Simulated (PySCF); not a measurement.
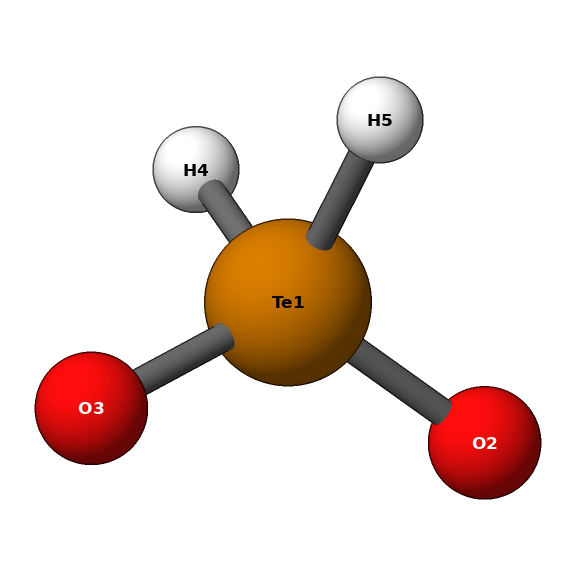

The questions are on Mulliken charges. The computed structure is the end point of a PBE0/def2-TZVP with core potentials optimisation. Level of theory: RKS-based PBE0, Te def2-TZVP with ECP28, O def2-TZVP, H def2-TZVP; scalar-relativistic core potentials; density fitting (PySCF 2.14.0).

List the Mulliken charges.

```csv
atom,value (e)
Te1,1.06
O2,−0.59
O3,−0.59
H4,0.05
H5,0.05
```

Mulliken values depend strongly on the basis set and can even reverse the polarity of a bond.

Cost: the PySCF run behind this (5 atoms in its input) took 58 s of wall time on 4 threads (processor not recorded).
